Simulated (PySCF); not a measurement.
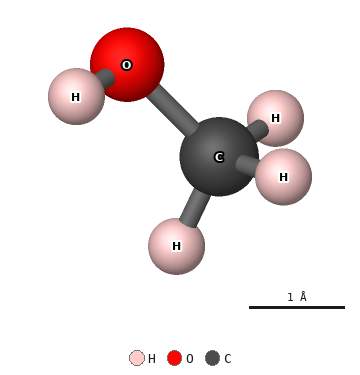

**Figure 1.** The structure (ball-and-stick view, seen at a tilt).

# Frequency calculation of CH4O

CH4O, computed with RKS PBE0-D4/def2-TZVP, density fitting (PySCF 2.14.0).

The geometry comes from this level: PBE0-D4/def2-TZVP.

Input:
```python
import json, numpy as np
from pyscf import gto, scf, dft, mp, cc
EV, BOHR = 27.211386245988, 0.529177210903
mol = gto.M(atom="""
H 1.410891 0.160600 -0.268151
O 0.654491 -0.002487 0.298908
C -0.103611 1.182031 0.385012
H 0.464273 2.010616 0.826275
H -0.490884 1.502369 -0.590138
H -0.953773 0.970918 1.034204
""", basis="def2-tzvp", charge=0, spin=0, max_memory=8670, verbose=0)
def mean_field(mol, dm=None):
    mf = dft.RKS(mol, xc="pbe0").density_fit()
    mf.conv_tol = 1e-9; mf.grids.level = 4
    mf.kernel(dm0=dm)
    if not mf.converged: mf = mf.newton().run(mf.mo_coeff, mf.mo_occ)
    assert mf.converged
    return mf
def d4(mol):
    from pyscf.dispersion.dftd4 import DFTD4Dispersion
    real = gto.M(atom=[(mol.atom_pure_symbol(i), mol.atom_coord(i)) for i in range(6)], unit='B', charge=mol.charge, spin=None, basis='def2-svp', verbose=0)
    r = DFTD4Dispersion(real, xc="pbe0", atm=True).get_dispersion(grad=True); return r["energy"], r["gradient"]
def energy_and_gradient(mol, dm=None):
    mf = mean_field(mol, dm); e, g = d4(mol)
    return mf, (mf.e_tot + e) * EV, (mf.nuc_grad_method().kernel()[:6] + g) * EV / BOHR
out = {}
from pyscf.hessian import thermo
mf = mean_field(mol); n = mol.natm; h = mf.Hessian().kernel(); x0 = mol.atom_coords()
for i in range(n):
    for a in range(3):
        g = []
        for s in (1, -1):
            x = x0.copy(); x[i, a] += s * 0.005; g.append(d4(mol.set_geom_(x, unit='B', inplace=False))[1])
        h[i, :, a, :] += (g[0] - g[1]) / 0.01
for i in range(n): h[i, i] -= h[i].sum(0)  # translational sum rule: the analytic Hessian lacks the grid's response
w = thermo.harmonic_analysis(mol, h, imaginary_freq=False)['freq_wavenumber']; r = w[w > 0] * 1.239842e-4; T = [298.15, 498.15, 698.15, 898.15]
print("Vibrations: " + " ".join(f"{a:.2f}" for a in w) + f" cm⁻¹, zero-point energy {r.sum() / 2:.6f} eV")
A = [r.sum() / 2 + 8.617333e-5 * t * np.log(1 - np.exp(-r / 8.617333e-5 / t)).sum() for t in T]
out.update(energy=(mf.e_tot + d4(mol)[0]) * EV, converged=True, hessian=(h.transpose(0, 2, 1, 3).reshape(3 * n, -1) * EV / BOHR**2).round(5).tolist(), temperatures=T, free_energy=A)
out['s2'] = mf.spin_square()[0]; out['nelec'] = mol.nelec
print(f"Total energy {out['energy']:.6f} eV, <S^2> {out['s2']:.4f}")
json.dump(out, open("out.json", "w"), default=float)
```

Launched with:
```bash
OMP_NUM_THREADS=4 python run.py
```

The program's output:
```
Vibrations: 309.69 1064.61 1107.64 1173.74 1374.39 1477.07 1490.19 1505.82 3005.02 3057.31 3132.04 3877.32 cm⁻¹, zero-point energy 1.399462 eV
Total energy -3146.685250 eV, <S^2> 0.0000
```

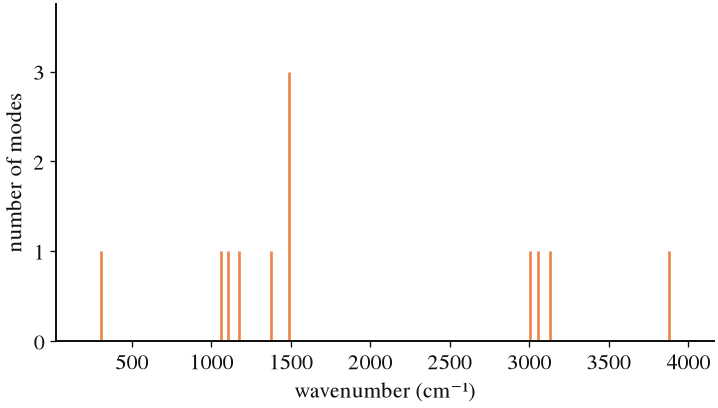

**Figure 2.** Harmonic vibrational wavenumbers from the force constants; neighbouring modes closer than 16 cm⁻¹ are counted in one stick. 12 modes from 310 to 3877 cm⁻¹, none imaginary.

Key numbers:

```csv
quantity,value
outcome,converged
total energy,−3146.6852 eV
hardware,"4 threads of Intel Xeon @ 2.50GHz, 180 GiB of memory available, shared host"
wall time,58 s (CPU time 3 min)
peak memory,1.2 GiB
```
